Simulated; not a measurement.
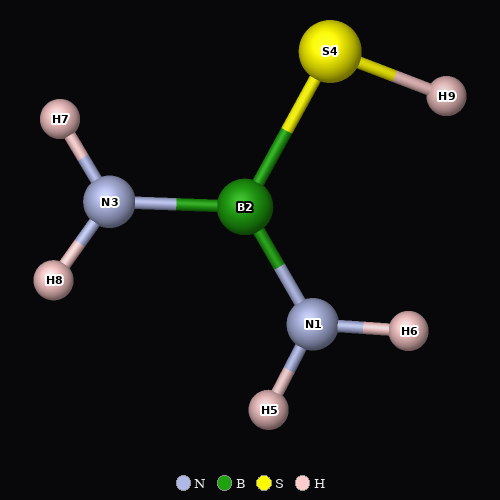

The system is BH₅N₂S, SMILES NB(N)S; the picture shows the reference structure. The first coordinate is: dihedral H5–N1–B2–N3; the second: dihedral N1–B2–N3–H7. Nothing is relaxed (all other coordinates rigid). The scan uses an 8 × 8 grid. Points are written as (first, second). Energies: kJ/mol, counted from the relaxed molecule at the same level. Energies and slopes of some neighbouring points disagree (a jump in structure or state, or too coarse a mesh). Theory: RKS r2SCAN-D4/def2-TZVP.

Its coordinates:

```yaml
atoms:
  - { symbol: N, position_ang: [0.0392, 1.0562, -0.6394] }
  - { symbol: B, position_ang: [-0.0313, -0.1199, 0.1424] }
  - { symbol: N, position_ang: [0.8010, -1.2364, -0.0997] }
  - { symbol: S, position_ang: [-1.2158, -0.2669, 1.5528] }
  - { symbol: H, position_ang: [0.6579, 1.1505, -1.4270] }
  - { symbol: H, position_ang: [-0.4551, 1.8996, -0.4139] }
  - { symbol: H, position_ang: [0.7025, -2.1069, 0.3906] }
  - { symbol: H, position_ang: [1.5456, -1.2336, -0.7749] }
  - { symbol: H, position_ang: [-1.9554, 0.8112, 1.2519] }
```

Range: dihedral H5–N1–B2–N3 from −180 to 135°; dihedral N1–B2–N3–H7 from −180 to 135°.

What will the energy surface look like?

Answer. The lowest grid point is at (0°, −180°), 0.46 kJ/mol from the relaxed molecule at the same level. The same energy is found at (0°, 0°). Some other grid points that lie below all their computed neighbours, which need not make them true minima: (−180°, −180°) (0.14 kJ/mol higher); (−180°, 0°) (0.16 kJ/mol higher). The highest grid point, (90°, 90°), lies 169 kJ/mol above the lowest.

| dihedral N1–B2–N3–H7 ↓, dihedral H5–N1–B2–N3 → | −180 | −135 | −90 | −45 | 0 | 45 | 90 | 135 |
| --- | --- | --- | --- | --- | --- | --- | --- | --- |
| 135 | 32 | 80 | 109 | 55 | 32 | 80 | 110 | 55 |
| 90 | 59 | 110 | 170 | 105 | 59 | 110 | 170 | 106 |
| 45 | 23 | 50 | 104 | 70 | 23 | 50 | 104 | 70 |
| 0 | 1 | 27 | 57 | 26 | 0 | 27 | 57 | 26 |
| −45 | 32 | 80 | 109 | 55 | 32 | 80 | 110 | 55 |
| −90 | 59 | 110 | 170 | 105 | 59 | 110 | 170 | 106 |
| −135 | 23 | 50 | 104 | 70 | 23 | 50 | 104 | 70 |
| −180 | 1 | 27 | 57 | 26 | 0 | 27 | 57 | 26 |

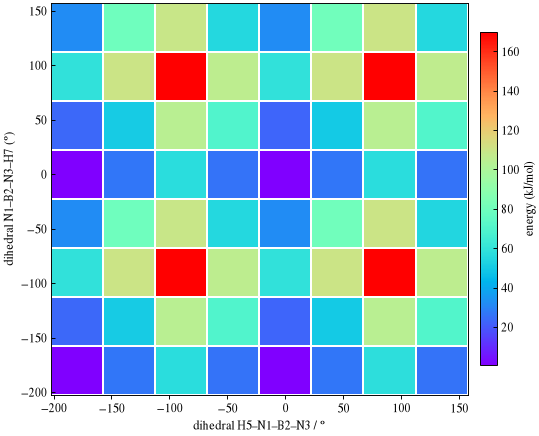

In the figure: one coloured cell a grid point.

Each point was launched as `dft run input.yaml --threads 1 --pin off --max-ram 2560MiB --backend cpu --events-out ev --progress --plain --runs-dir out`. Time for the 64 points that were run: 11 min on 1 thread of Arm Neoverse V1, with other jobs on the host.
